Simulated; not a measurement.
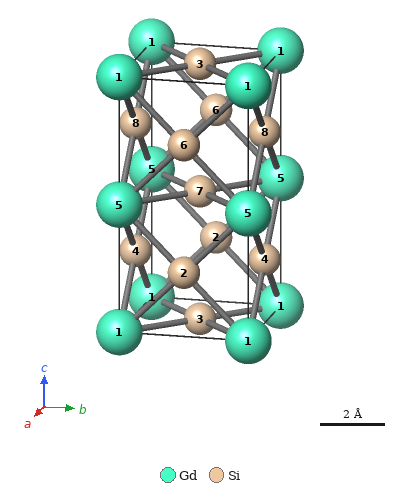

**Figure 1.** The input geometry (ball-and-stick view of the cell of the calculation, seen slightly off an axis; atoms are numbered from 1 in the order of the input).

**Single-point calculation, with input and output: GdSi₃**

The run: single-point calculation of GdSi₃ (8 atoms in the cell). Method and program: DFT, PBE, plane waves, PAW, Ueff = 6 eV on Gd f, spin-polarised.

The structure was built on a prototype by a generator; it need not be a known phase. Figures and captions count atoms from 1; the log counts them from 0 in places.

What the program printed
```
Gd: projections on atomic orbitals take those of the free atom [Kr 4d10] 4f7 5s2 5p6 5d1 6s2, of charge +0.00 (hamiltonian.pseudopotentials.projection_atoms); the dataset's partial waves leave at most 2.5e-4 of an orbital's norm unspanned inside its sphere
Si: projections on atomic orbitals take those of the free atom [Ne] 3s2 3p2, of charge +0.00 (hamiltonian.pseudopotentials.projection_atoms); the dataset's partial waves leave at most 6.1e-8 of an orbital's norm unspanned inside its sphere
Engine: dft, aarch64-unknown-linux-gnu
Pseudopotentials: kind: paw
Pseudopotential: Gd, paw, valence charge 18, recommended cutoff 420 eV (normal), Gd.paw
Pseudopotential: Si, paw, valence charge 4, recommended cutoff 420 eV (normal), Si.paw
Functional definition: PBE
  parameter kappa = 0.804
  parameter beta = 0.06672455060314922
  exchange = pbe_x(kappa = kappa, mu = beta*pi^2/3)
  correlation = pbe_c(beta = beta)
Crystal: 8 atoms, lattice volume = 144.396 Å³
Basis set: ecut = 450 eV, 3093 PW (Γ), exchange–correlation on 60×60×120 points (8 copies of the dense FFT grid, shifted against one another)
Bands: 45, of which v1, the nominal top of the filled ones, is band 30 counted from 1 (29 counted from 0)
Symmetry: 16 space group operations
Space group: P4/mmm (ITA 123), of the structure as read, at distance tolerance 5.2e-5 Å
Magnetic group: BNS 123.348 (UNI 1008), of the structure as read, at distance tolerance 5.2e-5 Å
k-points: 45 of 256
Non-local potential: Gd, projectors of the file, l = 0: 3, l = 1: 2, l = 2: 2, l = 3: 3
Non-local potential: Si, projectors of the file, l = 0: 2, l = 1: 2, l = 2: 2
PAW form: soft (Blöchl's): semilocal exchange-correlation on the pseudo side does not see the compensation charge
PAW one-centre angular grid: Gd, 590 points (default); XC on 64 Gauss nodes
PAW one-centre angular grid: Si, 110 points (default); XC on 64 Gauss nodes
Initial density: superposition of atomic densities (chi_scale 0.1, normalization cell, long waves kept (reshape's long-wave potential 0.00 eV rms))
Starting moments: Σ|m| = 14 μB on 2 of 8 sites
Starting magnetic order: antiferromagnet; a translation exchanges its spin sublattices: spin-degenerate at every k-point
Initial wavefunctions: pseudopotential atomic-orbital guess
Functional: x = pbe(κ = 0.804, μ = 0.2195149727645171), c = pbe(β = 0.06672455060314922)
spin=Collinear: DOS-adaptive Kerker preconditioning applied to the charge; magnetization (m = ρ↑ − ρ↓) channel mixes plain (no charge-response kernel on spin).
WARN: the translation (0, 0, 0.5) carries every atom to within crystal.symmetry.tolerance of an atom of its element with the starting moment reversed, but both spin channels are solved: site 5 translated lies 3.15e-7 (fractional; 2.62e-6 Å) from site 1 (counted from 0 in this solve's list of atoms, which can differ from the deck's where the deck declares a space group, asks for a supercell or sets defects), and one channel is solved only where every such distance is under 5.68e-14 (fractional). A two-channel solve makes about twice the Hamiltonian applications of a one-channel solve. Where the deck types every atom, coordinates typed digit for digit as the partner's plus the translation, between 0 and 1 (0.2553 and 0.7553), lie under that distance; relaxed ones, or ones converted from Cartesian, may not. crystal.symmetry.spin_inversion_symmetry: false solves both channels without this notice (see the input reference for what else it changes)
SCF iter   1: F=—  HF=-22479.047920 eV  |F-HF|=—  |Δ(HF+E_count)|=         —  Δρ=3.09e-2 (↑3.09e-2 ↓3.09e-2)  dr2=2.42e0  dr2_m=6.16e-1  M=0.000 μB ∫|m|=14.536 μB  β_m=0.30  ethr=3.10e-3  ⟨swp⟩=7.5  Hψ=18669  notcnv=0  defer=75
Mixer restart at iter 1: flushing history
SCF iter   2: F=—  HF=-22479.861639 eV  |F-HF|=—  |Δ(HF+E_count)|=   8.14e-1  Δρ=2.40e-2 (↑2.40e-2 ↓2.40e-2)  dr2=1.56e0  dr2_m=3.78e-1  M=-0.002 μB ∫|m|=14.556 μB  β_m=0.57  ethr=3.10e-3  ⟨swp⟩=2.0  Hψ=5252  notcnv=0  defer=749
SCF iter   3: F=—  HF=-22480.595602 eV  |F-HF|=—  |Δ(HF+E_count)|=   7.34e-1  Δρ=6.29e-3 (↑6.25e-3 ↓6.29e-3)  dr2=2.53e-1  dr2_m=2.42e-4  M=-0.002 μB ∫|m|=14.585 μB  β_m=0.54  ethr=2.60e-3  ⟨swp⟩=3.0  Hψ=7265  notcnv=0  defer=806
SCF iter   4: F=—  HF=-22480.490074 eV  |F-HF|=—  |Δ(HF+E_count)|=   1.06e-1  Δρ=2.58e-3 (↑2.58e-3 ↓2.58e-3)  dr2=5.11e-2  dr2_m=1.67e-3  M=-0.002 μB ∫|m|=14.594 μB  β_m=0.77  ethr=4.22e-4  ⟨swp⟩=2.9  Hψ=8298  notcnv=0  defer=830
SCF iter   5: F=—  HF=-22480.491758 eV  |F-HF|=—  |Δ(HF+E_count)|=   1.68e-3  Δρ=8.77e-4 (↑8.73e-4 ↓8.77e-4)  dr2=6.88e-3  dr2_m=1.26e-4  M=0.000 μB ∫|m|=14.582 μB  β_m=0.89  ethr=8.52e-5  ⟨swp⟩=2.7  Hψ=7405  notcnv=0  defer=830
SCF iter   6: F=—  HF=-22480.490047 eV  |F-HF|=—  |Δ(HF+E_count)|=   1.71e-3  Δρ=3.10e-4 (↑3.10e-4 ↓3.10e-4)  dr2=1.01e-3  dr2_m=1.44e-6  M=0.000 μB ∫|m|=14.577 μB  β_m=0.94  ethr=1.15e-5  ⟨swp⟩=2.4  Hψ=7518  notcnv=0  defer=828
SCF iter   7: F=—  HF=-22480.489889 eV  |F-HF|=—  |Δ(HF+E_count)|=   1.58e-4  Δρ=1.05e-4 (↑1.03e-4 ↓1.05e-4)  dr2=9.67e-5  dr2_m=1.30e-7  M=0.000 μB ∫|m|=14.576 μB  β_m=0.97  ethr=1.69e-6  ⟨swp⟩=2.0  Hψ=6810  notcnv=0  defer=828
SCF iter   8: F=—  HF=-22480.489906 eV  |F-HF|=—  |Δ(HF+E_count)|=   1.67e-5  Δρ=3.09e-5 (↑3.08e-5 ↓3.09e-5)  dr2=6.07e-6  dr2_m=2.57e-8  M=-0.000 μB ∫|m|=14.575 μB  β_m=0.99  ethr=1.61e-7  ⟨swp⟩=2.0  Hψ=6699  notcnv=0  defer=828
SCF iter   9: F=—  HF=-22480.489907 eV  |F-HF|=—  |Δ(HF+E_count)|=   1.01e-6  Δρ=1.46e-5 (↑1.46e-5 ↓1.25e-5)  dr2=8.77e-7  dr2_m=5.26e-8  M=0.000 μB ∫|m|=14.575 μB  β_m=0.81  ethr=1.01e-8  ⟨swp⟩=2.0  Hψ=6645  notcnv=0  defer=828
SCF iter  10: F=—  HF=-22480.489906 eV  |F-HF|=—  |Δ(HF+E_count)|=   6.75e-7  Δρ=5.16e-6 (↑3.67e-6 ↓5.16e-6)  dr2=1.03e-7  dr2_m=5.89e-9  M=-0.000 μB ∫|m|=14.575 μB  β_m=0.84  ethr=1.46e-9  ⟨swp⟩=2.0  Hψ=6752  notcnv=0  defer=828
SCF iter  11: F=-22480.489906 eV  HF=-22480.489906 eV  |F-HF|=4.89e-9  |Δ(HF+E_count)|=   2.59e-8  Δρ=9.03e-7 (↑8.82e-7 ↓9.03e-7)  dr2=4.44e-9  dr2_m=1.39e-10  M=-0.000 μB ∫|m|=14.575 μB  ethr=1.67e-10  ⟨swp⟩=16.9  Hψ=34588  notcnv=0
SCF 1 converged in 11 iterations: F = -22480.489906 eV  dr2 = 4.44e-9
  greatest PAW one-centre occupation: 0.999 electrons in one spin orbital (limit 2), on the Gd atom at site 4 (counted from 0), in its partial waves of l = 0
```

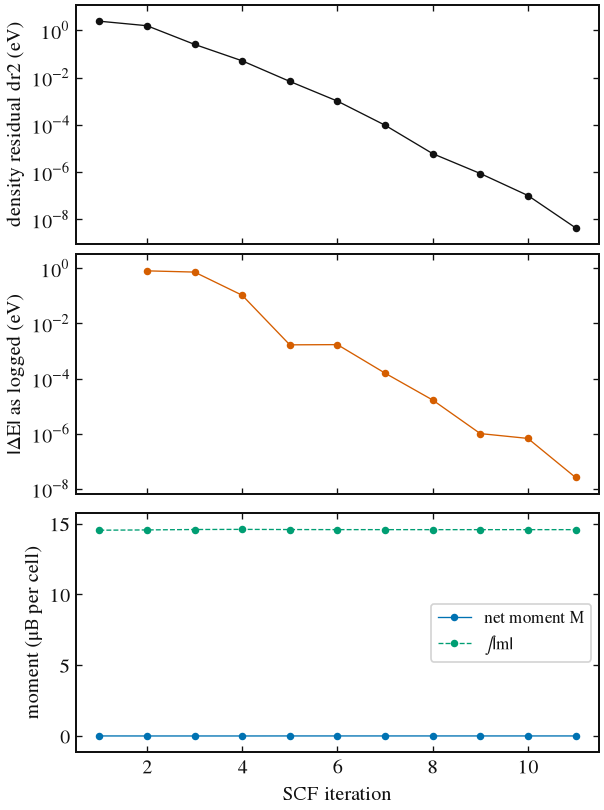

**Figure 2.** Convergence of the self-consistent field: density residual dr2, size of the energy change and magnetic moment against the SCF iteration. The residual falls at every step. The net moment stays at 0.0 μB per cell.

```
SCF converged after 11 iterations
Magnetization: -0.0000 μB (30.0000 up, 30.0000 down)
Absolute magnetization: 14.5778 μB (∫|ρ↑−ρ↓|, with the PAW one-centre terms)
Spin contamination: 7.0843 ħ² per cell (⟨S²⟩ above its minimum at these occupations)
Per-site moments (μB) at R_I (Å): [(7.046287227210279, 1.2139727188559601), (-7.833831022047169e-9, 1.2139727188559601), (-0.030698892926720848, 1.2139727188559601), (-7.833831549985749e-9, 1.2139727188559601), (-7.046288632929281, 1.2139734819368182), (-7.833831013627083e-9, 1.2139727188559601), (0.03069896935509259, 1.2139734819368182), (-7.833831539406042e-9, 1.2139727188559601)]
Free energy (F): -22480.489906 eV
Harris-Foulkes:  -22480.489906 eV  (|F-HF|=4.89e-9)
Internal energy: -22480.481676 eV  (E = F + TS)
E sigma→0 (E₀):  -22480.485791 eV
Entropy (-TS):   -0.008230 eV (-1.029 meV/atom)
Fermi energy:    11.998059 eV
--- Per-component energies (eV) ---
  E_band       = 42.345988
  E_kinetic    = 1055.755785
  E_local      = -4859.504144  (includes V_loc(G=0)·N_el)
  E_nonlocal   = 720.987691
  E_hartree    = 2087.736107
  E_xc         = -805.600307
  E_vxc        = -796.751642  (∫ρ·V_xc dr)
  E_hubbard    = 0.335355  (on-site DFT+U / exact-exchange correction)
  E_vhub       = -41.544633  (the Hubbard potential's part of the band-sum identity)
  E_paw        = -15966.580865  (= ΣΔE_a)
  E_vpaw       = -212.071569  (= ΣTr[D̂ρ^β])
  E_aug_tail   = 0.000034  (compensation charges beyond the density's cutoff)
  E_ewald      = -4713.611331
  E_smearing   = -0.008230  (= −TS)
  E_closure    = 0.000000  (closes the sum)
  Σ components = -22480.489906   (vs F -22480.489906, Δ=0.00e0)
--- Forces (eV/Å), atoms counted from 1 ---
  atom   1  Gd     0.00000000     0.00000000     0.00000000
  atom   2  Si     0.00000000     0.00000000     0.00000948
  atom   3  Si     0.00000000     0.00000000     0.00000000
  atom   4  Si     0.00000000     0.00000000     0.00000948
  atom   5  Gd     0.00000000     0.00000000     0.00000000
  atom   6  Si     0.00000000     0.00000000    -0.00000948
  atom   7  Si     0.00000000     0.00000000     0.00000000
  atom   8  Si     0.00000000     0.00000000    -0.00000948
  max |Σ_I F_I| component: 1.69e-21 eV/Å
--- Stress (GPa, compression-positive) ---
        0.013985       0.000000       0.000000
        0.000000       0.013985       0.000000
        0.000000       0.000000      -0.026001
  P = ⅓ Tr σ = 0.0007 GPa (0.007 kbar)
--- Band table (eV; the first three rows and the last of 90) ---
  k-point 0 ↑: bands = ["-32.9513", "-29.8568", "-10.5147", "-10.4186", "-10.4186", "-8.3065", "-8.1878", "-8.1878", "0.2208", "2.2363", "2.8497", "4.2707", "4.3190", "4.3190", "4.3245", "4.3411", "4.3411", "4.3476", "6.4909", "6.5257", "8.1255", "8.5289", "8.5289", "8.8528", "8.8528", "8.8761", "9.1076", "11.6638", "11.6638", "12.4807", "13.0117", "13.1683", "13.2979", "13.2979", "13.4710", "13.7518", "13.7518", "13.7584", "14.0854", "14.8914", "14.9966", "15.2375", "15.2375", "15.4760", "15.6159"]
  k-point 1 ↑: bands = ["-32.9513", "-29.8568", "-10.5132", "-10.4186", "-10.4186", "-8.3099", "-8.1879", "-8.1879", "0.3808", "1.5519", "3.6901", "4.2692", "4.3190", "4.3190", "4.3318", "4.3408", "4.3408", "4.3476", "5.9918", "6.6202", "7.6136", "8.5852", "8.5852", "8.8228", "8.8228", "9.2445", "9.8450", "11.2969", "11.6884", "11.6884", "12.5369", "12.5369", "12.6174", "13.2106", "13.9247", "14.0013", "14.3047", "14.7110", "14.7110", "15.0246", "15.4898", "15.4942", "15.4942", "15.5527", "15.5692"]
  k-point 2 ↑: bands = ["-32.9513", "-29.8568", "-10.5117", "-10.4186", "-10.4186", "-8.3132", "-8.1879", "-8.1879", "0.8376", "0.8463", "4.2678", "4.2838", "4.3190", "4.3190", "4.3405", "4.3405", "4.3476", "4.8979", "4.9096", "6.9371", "7.0814", "8.6771", "8.6771", "8.7578", "8.7578", "9.9852", "10.2314", "10.9474", "11.3206", "11.7815", "11.7815", "12.0899", "12.0899", "13.2617", "13.9108", "14.6632", "15.0065", "15.2388", "15.2388", "15.3523", "15.4401", "15.5019", "15.6547", "15.6770", "15.6771"]
  k-point 44 ↓: bands = ["-32.9441", "-29.8463", "-10.5417", "-10.5417", "-10.4675", "-8.3630", "-8.3630", "-8.2416", "3.4440", "3.4477", "4.1020", "4.1020", "4.3211", "4.3329", "4.3329", "4.3495", "4.3539", "4.3760", "4.3760", "4.5739", "4.5739", "7.3852", "7.4543", "7.9523", "8.0761", "8.9883", "8.9883", "9.0265", "9.0265", "14.4256", "14.4284", "14.4284", "14.8102", "14.9998", "15.1627", "15.1627", "15.2305", "15.4858", "15.4915", "15.4915", "15.5123", "15.5392", "15.6160", "15.8613", "16.0752"]
Occupation matrices written to [file]
```

File rho_z.tsv
```
# z_ang	rho[e/angstrom^3]	rho_spin[e/angstrom^3]
# format = dft-planar-average/11
# lattice	4.167980282	0.000000000	0.000000000
# lattice	0.000000000	4.167980282	0.000000000
# lattice	0.000000000	0.000000000	8.311946702
# sites	8
# site	64	0.000000000	0.000000000	0.000000000
# site	14	0.000000000	2.083990141	2.077985366
# site	14	2.083990141	2.083990141	0.000000000
# site	14	2.083990141	0.000000000	2.077985366
# site	64	0.000000000	0.000000000	4.155973351
# site	14	0.000000000	2.083990141	6.233961337
# site	14	2.083990141	2.083990141	4.155973351
# site	14	2.083990141	0.000000000	6.233961337
0.000000	1.017107e0	5.306041e-1
0.138532	9.724549e-1	4.793304e-1
0.277065	8.495748e-1	3.518698e-1
0.415597	6.815558e-1	2.079789e-1
0.554130	5.137037e-1	9.901882e-2
0.692662	3.813352e-1	3.991850e-2
0.831195	2.957786e-1	1.594855e-2
0.969727	2.503431e-1	7.439612e-3
1.108260	2.329188e-1	3.807856e-3
1.246792	2.320993e-1	1.869679e-3
1.385324	2.378185e-1	8.274134e-4
1.523857	2.423527e-1	3.476557e-4
1.662389	2.424281e-1	2.111095e-4
1.800922	2.391911e-1	1.971343e-4
1.939454	2.356627e-1	1.378942e-4
2.077987	2.342134e-1	-2.723529e-9
2.216519	2.356627e-1	-1.378983e-4
2.355052	2.391910e-1	-1.971349e-4
2.493584	2.424280e-1	-2.111057e-4
2.632116	2.423525e-1	-3.476489e-4
2.770649	2.378180e-1	-8.274059e-4
2.909181	2.320987e-1	-1.869673e-3
3.047714	2.329183e-1	-3.807854e-3
3.186246	2.503426e-1	-7.439617e-3
3.324779	2.957781e-1	-1.594857e-2
3.463311	3.813349e-1	-3.991851e-2
3.601844	5.137034e-1	-9.901882e-2
3.740376	6.815556e-1	-2.079789e-1
3.878908	8.495746e-1	-3.518698e-1
4.017441	9.724548e-1	-4.793303e-1
4.155973	1.017107e0	-5.306040e-1
4.294506	9.724548e-1	-4.793303e-1
4.433038	8.495746e-1	-3.518698e-1
4.571571	6.815556e-1	-2.079789e-1
4.710103	5.137034e-1	-9.901882e-2
4.848636	3.813349e-1	-3.991851e-2
4.987168	2.957781e-1	-1.594857e-2
5.125700	2.503426e-1	-7.439617e-3
5.264233	2.329183e-1	-3.807854e-3
5.402765	2.320987e-1	-1.869673e-3
5.541298	2.378180e-1	-8.274059e-4
5.679830	2.423525e-1	-3.476489e-4
5.818363	2.424280e-1	-2.111057e-4
5.956895	2.391910e-1	-1.971349e-4
6.095428	2.356627e-1	-1.378983e-4
6.233960	2.342134e-1	-2.723529e-9
6.372492	2.356627e-1	1.378942e-4
6.511025	2.391911e-1	1.971343e-4
6.649557	2.424281e-1	2.111095e-4
6.788090	2.423527e-1	3.476557e-4
6.926622	2.378185e-1	8.274134e-4
7.065155	2.320993e-1	1.869679e-3
7.203687	2.329188e-1	3.807856e-3
7.342220	2.503431e-1	7.439612e-3
7.480752	2.957786e-1	1.594855e-2
7.619284	3.813352e-1	3.991850e-2
7.757817	5.137037e-1	9.901882e-2
7.896349	6.815558e-1	2.079789e-1
8.034882	8.495748e-1	3.518698e-1
8.173414	9.724549e-1	4.793304e-1
```

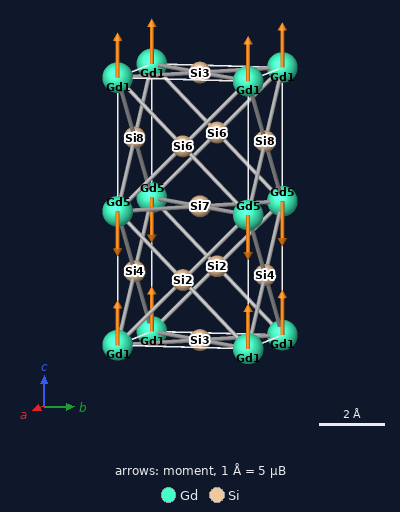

**Figure 3.** Magnetic moments of the sites as orange arrows (ball-and-stick view of the cell of the calculation, seen slightly off an axis; atoms are numbered from 1 in the order of the input); small moments hardly show. The run is collinear, so the axis drawn is arbitrary. Site moments: Gd5 (−7.05 μB); Gd1 (7.05 μB). They are counted near the atoms and needn't add up to the moment of the cell.

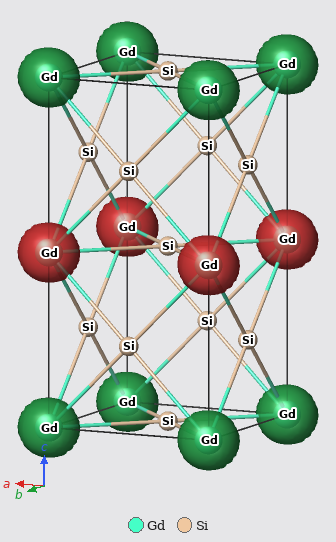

**Figure 4.** Isosurfaces of the magnetisation density (up minus down) at +1 (green) and −1 e/Å³ (red), seen at an oblique angle. Sticks mark near contacts. The outline is the cell set on symmetry axes of the magnetic structure. The cell of the calculation (8 atoms) carries 0.0 μB net. In a PAW calculation such maps are meaningful between the atoms, not at the nuclei.

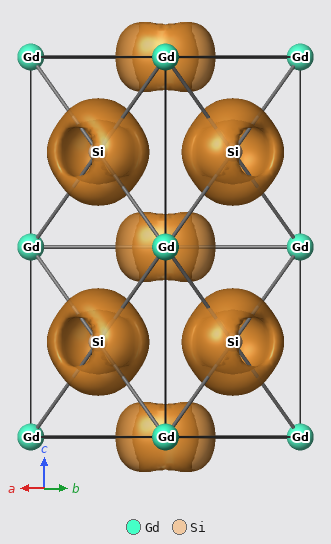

**Figure 5.** Isosurface of the ELF at 0.7 (orange), seen along [110]. Core shells and regions of very low density are left out. Sticks mark near contacts. The outline is the cell set on symmetry axes of the magnetic structure. Along the contacts the grid gives the following. Gd–Si (2.94 Å): the ELF peaks at about 0.75 in the valence shell of Si, 0.9 Å from its nucleus, and drops to about 0.15 between the two atoms; no shared pair; the contact is polar.

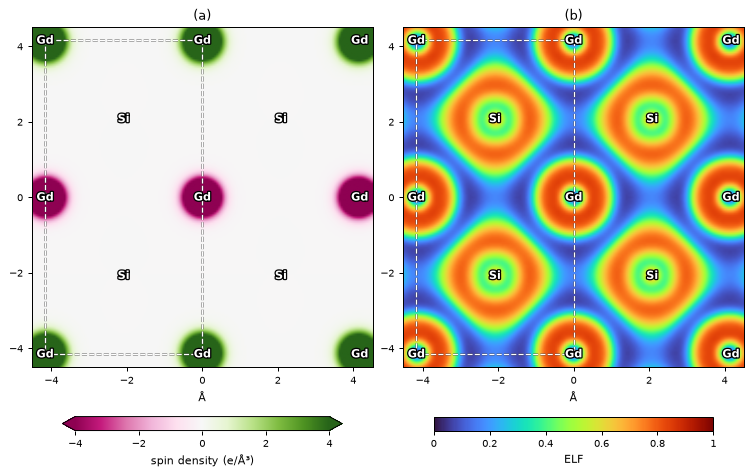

**Figure 6.** (a) spin density; (b) electron localisation function on the (100) plane of the conventional cell of the magnetic structure. Atoms in the plane: Gd and Si. Gd–Si (2.94 Å): the ELF peaks at about 0.75 in the valence shell of Si, 0.9 Å from its nucleus, and drops to about 0.15 between the two atoms (no shared pair; the contact is polar). The strong features right at Gd lie inside the PAW spheres (semicore, d or f shells) and say nothing about bonding. The cell of the calculation (8 atoms) carries 0.0 μB net.

This output came from the following input.

The input
```yaml
crystal:
  lattice:
    - [4.1679802821, 0.0, 0.0]
    - [0.0, 4.1679802821, 0.0]
    - [0.0, 0.0, 8.3119467024]
  atoms:
    - { symbol: Gd, position: [0.0, 0.0, 0.0], spin: 7.0 }
    - { symbol: Si, position: [0.0, 0.5, 0.2499998424] }
    - { symbol: Si, position: [0.5, 0.5, 0.0] }
    - { symbol: Si, position: [0.5, 0.0, 0.2499998424] }
    - { symbol: Gd, position: [0.0, 0.0, 0.5], spin: -7.0 }
    - { symbol: Si, position: [0.0, 0.5, 0.7500001576] }
    - { symbol: Si, position: [0.5, 0.5, 0.5] }
    - { symbol: Si, position: [0.5, 0.0, 0.7500001576] }
basis:
  ecutwfc: "450 eV"
  ecutrho_ratio: 4
kpoints:
  mp_grid: { grid: [8, 8, 4] }
hamiltonian:
  xc: pbe
  hubbard: { sites: [{ species: Gd, l: f, u_eff: 6.0 }] }
scf:
  occupations: { method: gaussian, width: 0.05 }
  mixing: { preconditioner: kerker_dos }
output:
  forces: true
  stress: true
  write_density: true
  write_potential: true
  elf: true
  volumetric_format: npy
magnetization:
  spin_polarized: true
```

Launched with:
```bash
dft run input.yaml --threads 2 --pin off --max-ram 2662MiB --backend cpu --events-out ev --progress --plain --runs-dir out
```

Results in brief

| quantity | value |
| --- | --- |
| outcome | converged |
| space group (tolerance 0.01 Å) | P4/mmm (123) |
| electrons treated | 60 |
| free energy | −22480.4899 eV |
| Fermi energy | 11.998 eV |
| net moment of the cell | 0.00 μB |
| integrated absolute moment | 14.58 μB |
| pressure | 0.00 GPa |
| largest force (length of the vector) | under 0.001 eV/Å |
| hardware | 2 threads of Arm Neoverse V2, 24 GiB of memory available, shared host |
| wall time | 38 s (CPU time 76 s) |
| peak memory | 0.97 GiB |

Settings chosen away from the usual ones: basis.ecutwfc = "450 eV", scf.mixing.preconditioner = "kerker_dos". DFT+U on an f shell has many self-consistent states, and spin–orbit coupling is left out here.
